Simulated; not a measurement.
# Photoemission of Si(111) with SiHCl2 on 25 % of the top atoms and H on the rest, part 2 of 2

Wanted: the XPS lines and the band structure of Si(111) with SiHCl2 on 25 % of the top atoms and H on the rest.

DFT, PBE, plane-wave PAW, default files, scalar-relativistic.

So far: The structure; Layer-resolved bands, DOS and potential.

## 2. Layer-resolved bands, DOS and potential (continued)

This run's widths, added to any smearing of the DOS itself: Gaussian 0.3 eV, Lorentzian 0.1 eV plus 0.05 an eV of depth. Table of intensity by binding energy, zero at the valence-band maximum; values in % of the maximum within 13 eV:

| binding energy (eV) | 21.2 eV | 40.8 eV | 100 eV | 1486.7 eV | 9251.7 eV |
| --- | --- | --- | --- | --- | --- |
| 0 | 1.33 | 5.65 | 3.55 | 4.14 | 1.34 |
| 2 | 22.0 | 66.0 | 40.6 | 46.1 | 15.9 |
| 4 | 46.0 | 88.1 | 49.4 | 58.1 | 24.9 |
| 6 | 12.8 | 47.6 | 20.0 | 58.6 | 52.5 |
| 8 | 10.1 | 48.2 | 18.3 | 65.3 | 62.7 |
| 10 | 4.56 | 39.7 | 14.4 | 72.0 | 73.7 |
| 12 | - | 5.82 | 2.31 | 10.9 | 11.2 |
| 14 | - | 5.22 | 2.55 | 8.87 | 9.13 |
| 16 | - | 53.0 | 26.8 | 89.9 | 93.4 |
| 18 | - | 4.05 | 2.02 | 6.76 | 6.97 |

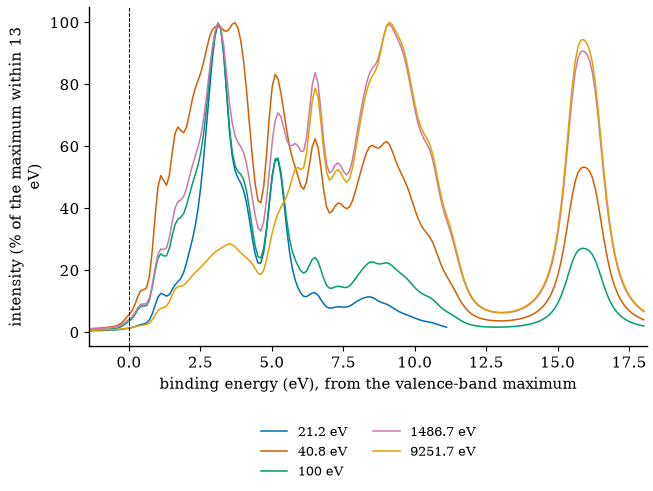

Intensity, plotted against binding energy.

Maxima picked by a test of local sharpness, so broad peaks and shoulders can be missing; peaks within 0.45 eV of a curve's cut are left out. Valence peaks, by row:

| photon energy (eV) | binding energy (eV) | height (% of the maximum within 13 eV) | main shell | its share (%) |
| --- | --- | --- | --- | --- |
| 21.2 | 8.387 | 11.43 | Cl 3p | 44.04 |
| 21.2 | 6.487 | 12.82 | H 1s | 47.07 |
| 21.2 | 5.187 | 56.24 | Cl 3p | 78.77 |
| 21.2 | 3.137 | 100 | Cl 3p | 86.92 |
| 21.2 | 1.137 | 12.6 | H 1s | 40.22 |
| 40.8 | 15.94 | 53.3 | Cl 3s | 88.29 |
| 40.8 | 8.987 | 61.52 | Si 3s | 66.54 |
| 40.8 | 8.487 | 60.32 | Si 3s | 61.22 |
| 40.8 | 7.337 | 41.76 | Si 3s | 51.45 |
| 40.8 | 6.487 | 62.4 | Si 3s | 44.98 |
| 40.8 | 5.137 | 83.35 | H 1s | 41.38 |
| 40.8 | 3.687 | 100 | H 1s | 49.1 |
| 40.8 | 3.087 | 98.72 | Si 3p | 34.77 |
| 40.8 | 1.687 | 66.25 | Si 3p | 65.39 |
| 40.8 | 1.137 | 50.63 | Si 3p | 59.73 |
| 100 | 15.89 | 27.09 | Cl 3s | 91.05 |
| 100 | 8.987 | 22.4 | Si 3s | 62.44 |
| 100 | 8.487 | 22.72 | Si 3s | 54.06 |
| 100 | 7.337 | 14.84 | Si 3s | 49.88 |
| 100 | 6.487 | 24.2 | Si 3s | 41.37 |
| 100 | 5.187 | 56.73 | Cl 3p | 66.57 |
| 100 | 3.137 | 100 | Cl 3p | 74.09 |
| 100 | 1.087 | 25.29 | Si 3p | 78.11 |
| 1487 | 15.89 | 90.88 | Cl 3s | 95.87 |
| 1487 | 9.087 | 99.49 | Si 3s | 89.89 |
| 1487 | 7.287 | 54.7 | Si 3s | 85.69 |
| 1487 | 6.537 | 83.84 | Si 3s | 84.27 |
| 1487 | 5.837 | 60.94 | Si 3s | 76.24 |
| 1487 | 5.237 | 70.91 | Cl 3p | 45.03 |
| 1487 | 3.137 | 100 | Cl 3p | 64.15 |
| 1487 | 1.137 | 26.95 | Si 3p | 69.47 |
| 9252 | 15.89 | 94.52 | Cl 3s | 97.02 |
| 9252 | 9.087 | 100 | Si 3s | 94.89 |
| 9252 | 7.287 | 52.59 | Si 3s | 94.41 |
| 9252 | 6.537 | 78.98 | Si 3s | 96.32 |
| 9252 | 5.887 | 53.3 | Si 3s | 94.29 |
| 9252 | 3.537 | 28.55 | Si 3s | 74.1 |

The planar mean, electrostatic potential oscillates, so the rows of the table below give means over windows of 1 Å about each position, cut where the curve ends. Its maxima inside the range that stand out by 2 % of the span (Å: eV): 10.4: 2.15, 13.5: 2.11, 16.8: 2.44. Its minima: 8.9: -11.3, 12.0: -11.2, 15.2: -11.4, 18.5: -0.857.

From the valence-band maximum. The planar mean, electrostatic potential by z; means over each step:

| z (Å) | planar mean, electrostatic potential (eV) |
| --- | --- |
| 0 | 4.99 |
| 1 | 4.81 |
| 2 | 4.69 |
| 3 | 4.69 |
| 4 | 4.69 |
| 5 | 4.68 |
| 6 | 4.49 |
| 7 | 2.63 |
| 8 | -3.93 |
| 9 | -9.98 |
| 10 | -0.949 |
| 11 | -2.40 |
| 12 | -10.2 |
| 13 | -2.49 |
| 14 | -0.851 |
| 15 | -10.1 |
| 16 | -3.98 |
| 17 | 2.18 |
| 18 | 0.646 |
| 19 | 0.713 |
| 20 | 4.78 |
| 21 | 5.29 |
| 22 | 5.31 |
| 23 | 5.31 |
| 24 | 5.31 |
| 25 | 5.18 |

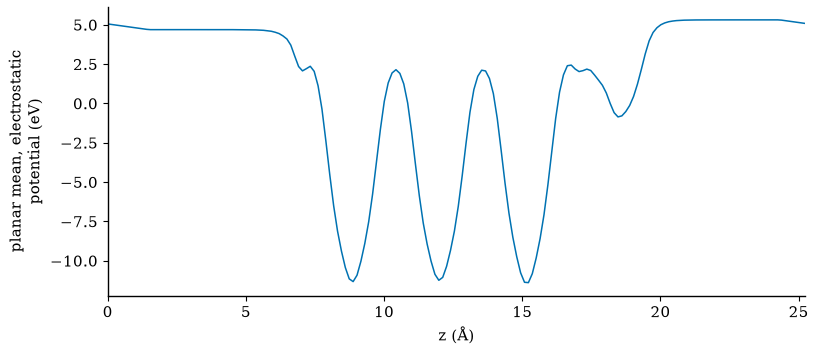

Planar mean, electrostatic potential, plotted against z.

The intensity has structure finer than the step of the table below, so its rows give means over 2 eV, whole bins alone (the curve runs from -18.1 to 1.39 eV). Peaks (eV: height): Cl K-beta -5.1: 50.7, -3.1: 99.9; Cl K-beta, E along x -5.1: 72.9, -2.9: 65.0; Cl K-beta, E along y -3.1: 146; Cl K-beta, E along z -3.2: 96.1; Cl L2,3 -15.8: 100.0.

Shapes are the site's partial DOS without matrix elements, which overweights lines from ligand s bands. The intensity by emission energy less the core level's binding energy, zero at the valence-band maximum; means over each step; 7 of 10 lines; values in % of the unpolarised maximum:

| emission energy less the core level's binding energy (eV) | Cl K-beta | Cl K-beta, E along x | Cl K-beta, E along y | Cl K-beta, E along z | Cl L2,3 | Si K-beta | Si K-beta, E along x |
| --- | --- | --- | --- | --- | --- | --- | --- |
| -16 | 0.627 | 0.988 | 0.438 | 0.455 | 70.1 | 1.14 | 1.78 |
| -14 | 0.506 | 0.640 | 0.437 | 0.442 | 10.5 | 0.951 | 1.17 |
| -12 | 0.813 | 1.04 | 0.694 | 0.708 | 2.09 | 2.58 | 2.68 |
| -10 | 2.60 | 4.00 | 1.90 | 1.91 | 2.48 | 11.4 | 12.2 |
| -8 | 7.18 | 11.9 | 5.16 | 4.52 | 4.95 | 15.4 | 16.0 |
| -6 | 23.7 | 34.7 | 17.5 | 18.9 | 2.84 | 28.1 | 25.5 |
| -4 | 60.6 | 46.3 | 68.7 | 66.7 | 1.21 | 57.6 | 52.6 |
| -2 | 38.8 | 27.4 | 45.0 | 44.0 | 0.308 | 89.4 | 89.2 |
| 0 | 4.11 | 2.73 | 4.06 | 5.52 | 0.150 | 21.7 | 25.6 |

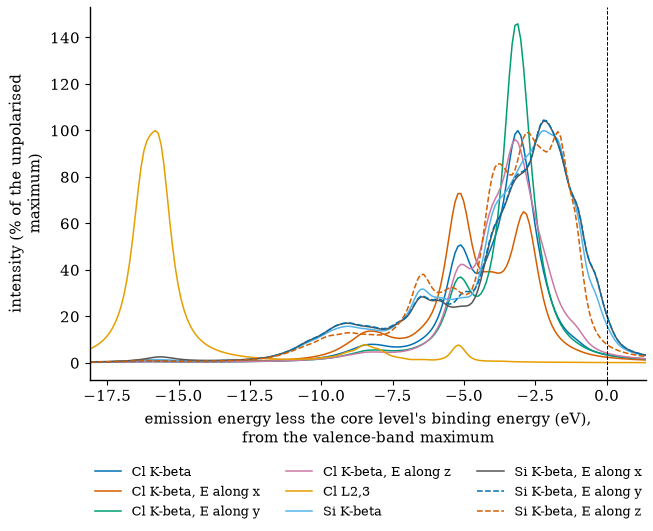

Intensity, plotted against emission energy less the core level's binding energy.

The broadened DOS, unweighted empty DOS by E, zero at the valence-band maximum; read off at these points:

| E (eV) | broadened DOS, unweighted empty DOS (states/eV/cell) |
| --- | --- |
| 0.0 | 0 |
| 0.5 | 0.0399 |
| 1.0 | 2.15 |
| 1.5 | 4.81 |
| 2.0 | 13.1 |
| 2.5 | 16.4 |
| 3.0 | 18.8 |
| 3.5 | 23.8 |
| 4.0 | 23.5 |

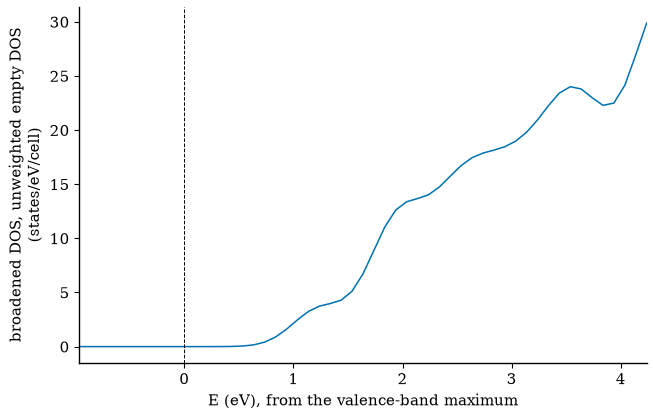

Broadened DOS, unweighted empty DOS, plotted against E.

Recipe: projected DOS times atomic cross section and asymmetry factor (linear light, 10° from the polarisation), occupied states only, Fermi edge at 300 K, a Lorentzian width of 0.1 eV growing by 0.05 eV per eV of binding energy, and a resolution of 0.3 eV. Each atom is damped by exp[−depth/(λ cos θ)], θ = 45° from the normal, λ from the universal curve. Curves are cut 10 eV under the photon energy, above any shell that the free atom's threshold puts out of reach, or at the lower edge of the window: 11.2 eV at 21.2 eV, 18.1 eV at 40.8 eV, 18.1 eV at 100 eV, 18.1 eV at 1486.7 eV and 18.1 eV at 9251.7 eV. Matrix elements of the solid and inelastic losses aren't modelled, nor non-dipole terms, which matter above 3 keV.

Share of each shell in the spectrum's area (%), by photon energy:

| shell | 21.2 eV | 40.8 eV | 100 eV | 1486.7 eV | 9251.7 eV |
| --- | --- | --- | --- | --- | --- |
| Si 3s | 4.2 | 26.8 | 17.2 | 50.8 | 67.0 |
| Si 3p | 6.9 | 26.6 | 31.5 | 13.2 | 2.1 |
| Cl 3s | 0.0 | 13.9 | 13.5 | 21.9 | 28.6 |
| Cl 3p | 65.1 | 7.2 | 35.4 | 14.1 | 2.3 |
| H 1s | 23.9 | 25.5 | 2.4 | 0.1 | 0.0 |

Regions along c: top from 16.3 to 22.8 Å, middle from 10.4 to 15.4 Å, bottom from 3.0 to 9.2 Å. The top region begins above the slab's first layer, so it holds the added atoms alone, and the space between regions isn't listed.

The largest force component on a free atom is 0.020 eV/Å, so the atoms are at rest for these settings too.

## 3. Core levels by total-energy differences

XPS shifts tell sites apart. Each chosen atom gets a core hole in a self-consistent pass of its own.

File input.yaml:

```yaml
crystal:
  lattice:
    - [7.6791796437, 0.0, 0.0]
    - [3.8395898218, 6.6503646517, 0.0]
    - [0.0, 0.0, 25.3684769138]
  atoms:
    - { symbol: Cl, position: [0.1642085876, 0.1049428528, 0.7410188628] }
    - { symbol: Cl, position: [0.731583469, 0.1035516041, 0.7409277578] }
    - { symbol: H, position: [0.1221214548, 0.7573970512, 0.7242610956] }
    - { symbol: Si_h, position: [0.014533863, -0.0283682305, 0.707044663] }
    - { symbol: H, position: [0.50392942, -0.0073436413, 0.6705765708] }
    - { symbol: H, position: [-0.0015596216, 0.505233966, 0.6718084356] }
    - { symbol: H, position: [0.4964396872, 0.5050610972, 0.6718204501] }
    - { symbol: Si_h, position: [-0.0003007346, 0.0007114353, 0.6139225231] }
    - { symbol: Si, position: [0.5008716835, -0.0015903381, 0.6116716418] }
    - { symbol: Si, position: [0.0002689278, 0.5012816085, 0.6126309046] }
    - { symbol: Si, position: [0.4985049009, 0.501230431, 0.612642778] }
    - { symbol: Si, position: [0.8327462207, 0.3345487494, 0.5829492321] }
    - { symbol: Si, position: [0.3335825337, 0.3328655034, 0.5822268431] }
    - { symbol: Si, position: [0.8340931688, 0.8336587277, 0.5816287581] }
    - { symbol: Si, position: [0.332367195, 0.8336482383, 0.5816381105] }
    - { symbol: Si, position: [0.8336214554, 0.3327623932, 0.4894839796] }
    - { symbol: Si, position: [0.3333375768, 0.3333470904, 0.489084221] }
    - { symbol: Si, position: [0.834093504, 0.8335647328, 0.4886393795] }
    - { symbol: Si, position: [0.3323897435, 0.8335659894, 0.488652574] }
    - { symbol: Si_h, position: [0.16641982, 0.167025951, 0.4574617253] }
    - { symbol: Si, position: [0.666566743, 0.167036255, 0.4574589272] }
    - { symbol: Si, position: [0.1669785915, 0.666108766, 0.4572171981] }
    - { symbol: Si, position: [0.6668024633, 0.6664077207, 0.4576940857] }
    - { symbol: Si, position: [0.166666667, 0.166666667, 0.364379502] }
    - { symbol: Si, position: [0.666666667, 0.166666667, 0.364379502] }
    - { symbol: Si, position: [0.166666667, 0.666666667, 0.364379502] }
    - { symbol: Si, position: [0.666666667, 0.666666667, 0.364379502] }
    - { symbol: Si, position: [0.0, 0.0, 0.333484743] }
    - { symbol: Si, position: [0.5, 0.0, 0.333484743] }
    - { symbol: Si, position: [0.0, 0.5, 0.333484743] }
    - { symbol: Si, position: [0.5, 0.5, 0.333484743] }
    - { symbol: H, position: [0.0, 0.0, 0.275933002] }
    - { symbol: H, position: [0.5, 0.0, 0.275933002] }
    - { symbol: H, position: [0.0, 0.5, 0.275933002] }
    - { symbol: H, position: [0.5, 0.5, 0.275933002] }
kpoints:
  mp_grid: { grid: [3, 3, 1] }
scf:
  occupations: { method: fermi_dirac, width: 0.02 }
  n_extra_bands: 25
hamiltonian:
  xc: pbe
  pseudopotentials: { kind: paw }
output:
  forces: true
  write_potential: true
  volumetric_format: []
  core_levels:
    shells: { Si_h: "2p" }
    counted_from: conduction_bottom
    add_spin: false
efield:
  axis: 3
  dipole_correction: true
```

Launch:

```bash
> dft run input.yaml --threads 4 --pin off --max-ram 11264MiB --backend cpu --events-out ev --progress --plain --runs-dir out
```

Numbers of over 12 decimals in the logs are rounded to 6 here.

Log:

```text
[...]
Crystal: 35 atoms, lattice volume = 1295.551 Å³
Basis set: ecut = 420 eV, 25279 PW (Γ), exchange–correlation on 108×108×360 points (8 copies of the dense FFT grid, shifted against one another)
Bands: 86, of which v1, the nominal top of the filled ones, is band 61 counted from 1 (60 counted from 0)
Symmetry: 1 space group operations
[...]
k-points: 5 of 9 (time reversal used)
[...]
SCF iter   1: F=—  HF=-18183.374015 eV  |F-HF|=—  |Δ(HF+E_count)|=         —  Δρ=1.88e-3  dr2=4.33e-1  ethr=1.77e-3  p=-0.229 e·Å  D=-3.20e-2 V/Å  ΔV_dip=0.81 eV  dr2_dipole=1.24e-2  V_vac-E_F(+/−)=4.53/3.71 eV  ⟨swp⟩=8.4  Hψ=2402  notcnv=0  defer=26
[...]
SCF iter   8: F=-18183.314498 eV  HF=-18183.314498 eV  |F-HF|=2.75e-9  |Δ(HF+E_count)|=   3.53e-8  Δρ=1.54e-6  dr2=4.81e-8  ethr=8.20e-11  p=-0.175 e·Å  D=-2.45e-2 V/Å  ΔV_dip=0.62 eV  dr2_dipole=4.31e-11  V_vac-E_F(+/−)=4.75/4.13 eV  ⟨swp⟩=27.0  Hψ=4631  notcnv=0
SCF 1 converged in 8 iterations: F = -18183.314498 eV  dr2 = 4.81e-8
[...]
── core hole 1/3: 2p of Si_h 3 ──
── 2p of Si_h 3: 102.131 eV over the cell without the hole, in 18 iterations ──
── core hole 2/3: 2p of Si_h 7 ──
── 2p of Si_h 7: 100.106 eV over the cell without the hole, in 14 iterations ──
── core hole 3/3: 2p of Si_h 19 ──
── 2p of Si_h 19: 99.929 eV over the cell without the hole, in 15 iterations ──
SCF converged after 8 iterations
Free energy (F): -18183.314498 eV
[...]
Internal energy: -18183.314498 eV  (E = F + TS)
E sigma→0 (E₀):  -18183.314498 eV
Fermi energy:    0.298946 eV
Dipole field:    D = -0.024487 V/Å  (p = -0.175322 e·Å, saw-weighted, corrected)
Work function:   Φ+ = 4.7503 eV   Φ− = 4.1291 eV
[...]
--- Forces (eV/Å), atoms counted from 1 ---
  atom   1  Cl      -0.01982419    -0.01432639    -0.01127673
  atom   2  Cl       0.01061483    -0.00778390    -0.00181834
  atom   3  H        0.00089394     0.00776077    -0.00301244
  atom   4  Si_h     0.00517101     0.01656862     0.01762228
  atom   5  H       -0.00262530     0.00059068    -0.00018794
  atom   6  H       -0.00006784    -0.00144956    -0.00274825
  atom   7  H        0.00017199    -0.00108217    -0.00243076
  atom   8  Si_h     0.00380859    -0.00582941    -0.00127651
  atom   9  Si      -0.00086004     0.00099518     0.00080059
  atom  10  Si       0.00164213     0.00101234     0.00326390
  atom  11  Si      -0.00058886     0.00276182     0.00149171
  atom  12  Si      -0.00017427     0.00212228     0.00498141
  atom  13  Si      -0.00005270     0.00061334    -0.00134967
  atom  14  Si      -0.00009961    -0.00097969    -0.00287595
  atom  15  Si       0.00003147    -0.00175730    -0.00105321
  atom  16  Si       0.00069194    -0.00191585    -0.00107076
  atom  17  Si      -0.00011347    -0.00080661     0.00091135
  atom  18  Si       0.00013008     0.00166206     0.00110649
  atom  19  Si       0.00074309     0.00146637    -0.00026463
  atom  20  Si_h     0.00062008     0.00017090    -0.00095091
  atom  21  Si      -0.00091397    -0.00067231    -0.00090447
  atom  22  Si      -0.00072295    -0.00040683     0.00026509
  atom  23  Si       0.00066747     0.00076782     0.00115237
  atom  24  Si      -0.01006442     0.01493080    -0.07076207
  atom  25  Si       0.01024736     0.01529166    -0.07131797
  atom  26  Si       0.00058429    -0.01253359    -0.11672532
  atom  27  Si       0.00011655    -0.01715505    -0.03297731
  atom  28  Si      -0.00001444    -0.00161122     0.85201967
  atom  29  Si      -0.00002225     0.00454606     0.86533225
  atom  30  Si       0.00774002    -0.00148984     0.84232079
  atom  31  Si      -0.00796943    -0.00150116     0.84192203
  atom  32  H        0.00001079    -0.00010465    -0.77685799
  atom  33  H        0.00003612    -0.00210833    -0.77604075
  atom  34  H       -0.00335587     0.00112867    -0.77854211
  atom  35  H        0.00354758     0.00112982    -0.77858610
  max |Σ_I F_I| component: 1.60e-4 eV/Å
--- Band table (eV; the first three rows and the last of 5) ---
  k-point 0: bands = [... 57 lower, -0.7101, -0.7093, -0.2649, -0.2636, 0.8672, 0.8694, 0.8750, 1.3565, ... 21 higher]
  k-point 1: bands = [... 57 lower, -1.3763, -1.3035, -1.2090, -0.6645, 1.0072, 1.6308, 1.6676, 1.6990, ... 21 higher]
  k-point 2: bands = [... 57 lower, -1.3745, -1.3032, -1.2067, -0.6632, 1.0109, 1.6206, 1.6763, 1.6895, ... 21 higher]
  k-point 4: bands = [... 57 lower, -2.1750, -1.4338, -1.3942, -1.3082, 2.0931, 2.1318, 2.1462, 2.3444, ... 21 higher]
--- Core levels from the conduction bottom, as differences alone (as output.core_levels.counted_from types it; a hole's nearest image at 7.7 Å) ---
  the holes have no spin, as output.core_levels.add_spin types it
  atom         alike  shell      binding/eV   shift/eV difference/eV images/eV   SCF
  Si_h 3           1     2p               –     +0.000       102.131         –    18
  Si_h 7           1     2p               –     -2.026       100.106         –    14
  Si_h 19          1     2p               –     -2.202        99.929         –    15
  the dataset of Si_h with a 2p hole: scattering error 0.000 eV (0.000 eV in the local channel); free atom: scalar-relativistic, large and small components
  the two lines of Si_h's 2p: 2p1/2 +0.408 eV and 2p3/2 -0.204 eV off its levels, 1 : 2 in strength
```

The job ended after 2.5 min (4 threads of Arm Neoverse V1, shared host; peak memory 2.6 GiB; 9.8 min of CPU time).

This step gave:

| Quantity | Value |
| --- | --- |
| Fermi energy | 0.2989 eV |

Each level is the free energy with the hole less that without it. The electron stays in the lowest empty state, so these are excitation energies, not binding energies. The hole's nearest image is 7.7 Å away, and the holes carry no spin, so absolute levels are rough.

| atom | region | shell | level (eV) | shift (eV) | j lines (eV) | doubts |
| --- | --- | --- | --- | --- | --- | --- |
| Si4 | adsorbate | 2p | 102.13 | +2.20 | 102.54 / 101.93 | - |
| Si8 | layer 1 | 2p | 100.11 | +0.18 | 100.51 / 99.90 | - |
| Si20 | middle | 2p | 99.93 | +0.00 | 100.34 / 99.72 | - |

Levels of p, d and f shells are means over their two j lines, weighted by degeneracy; the splitting comes from the atom's own solve. Shifts count from the last listed atom of each element. With the electron kept in the cell, its attraction to the hole differs by site and enters these shifts.

The Si 2p lines of the listed atoms alone (other atoms of the cell aren't counted), as Gaussians 0.5 eV wide, no depth weighting. The intensity by Si 2p level; read off at these points:

| Si 2p level (eV) | intensity (%) |
| --- | --- |
| 98.750 | 0.00149 |
| 99.000 | 0.166 |
| 99.250 | 4.91 |
| 99.500 | 39.7 |
| 99.750 | 95.5 |
| 99.830 | 100.0 |
| 100.000 | 80.6 |
| 100.250 | 53.7 |
| 100.500 | 47.9 |
| 100.750 | 18.5 |
| 101.000 | 2.16 |
| 101.250 | 0.406 |
| 101.500 | 7.13 |
| 101.750 | 38.0 |
| 101.923 | 54.1 |
| 102.000 | 51.7 |
| 102.250 | 27.6 |
| 102.500 | 27.8 |
| 102.750 | 16.4 |
| 103.000 | 2.56 |
| 103.250 | 0.101 |
| 103.500 | 9.8e-4 |

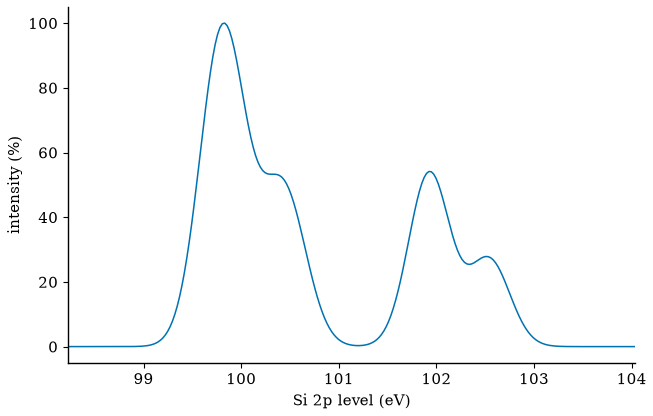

Intensity, plotted against Si 2p level.

## 4. What came out

| Quantity | Value |
| --- | --- |
| ionisation potential | 5.31 eV (upper face; lower face 4.69 eV) |
| electron affinity (Kohn–Sham) | 4.18 eV (slab's lowest empty level against the upper vacuum) |
| Si core shifts among the listed atoms, from the last listed one | +0.00 to +2.20 eV |

The valence top of Si(111) with SiHCl2 on 25 % of the top atoms and H on the rest lies 5.31 eV (upper face; lower face 4.69 eV) below the vacuum and the lowest empty level 4.18 eV below the vacuum of the upper face. Only the strongest levels a point were stored, too few to count surface states. The upper face's value lies 0.62 eV above that of the hydrogen-covered lower face; the difference is the dipole step of the groups. Core shifts: Si +0.00 to +2.20 eV. Among the sites run, the most bound Si 2p level is that of Si4 (adsorbate), bonded to 2 Cl, 1 H and 1 Si; the least bound, 2.20 eV shallower, that of Si20 (middle), bonded to 4 Si. That is the order that electronegative neighbours give as a rule, though screening of the hole enters too. These are excitation energies with the electron kept in the cell, so its attraction to the hole, which differs by site, enters the order. At 21.2 eV the valence spectrum has its highest listed peaks within 10.8 eV at 3.1 eV (Cl 3p) and 5.2 eV (Cl 3p). At 1486.7 eV the valence spectrum has its highest listed peaks within 13 eV at 3.1 eV (Cl 3p), 5.2 eV (mixed, Cl 3p leading), 5.8 eV (Si 3s), 6.5 eV (Si 3s) and 9.1 eV (Si 3s). The shell named is the one with most of the intensity, cross sections included, not always the one with most states there. The Cl 3p share drops to 7 % at 40.8 eV: its radial node makes the dipole matrix element pass through a Cooper minimum near there. In the main run, from 1486.7 eV towards hard X-rays the Si 3s share grows by 16 points, as its cross section falls more slowly with photon energy than those of the shells it gains on. The spectra rest on a 3×3×1 mesh, so closely spaced maxima can be ripples of the mesh. The slab's own atoms span 7.1 Å, so bulk bands appear as a few quantum-well levels, and states of the two faces can mix. The affinity uses the Kohn–Sham gap, which is too small, so the true affinity is lower and the true ionisation potential usually higher.

[Logs are printed without paths, hosts, clocks, repeated set-up lines and the standing remarks that a program may print on its own settings, such as how far it seeks lower states.]

[Hosts, paths, dates, database ids (printed as entryN), source tags and the programs' standing remarks are cut or masked in the printed files.]

[Maps of the electrostatic potential energy from the program leave out the sawtooth potential of an applied field or a dipole correction, so their vacuum need not be flat; work functions include it.]
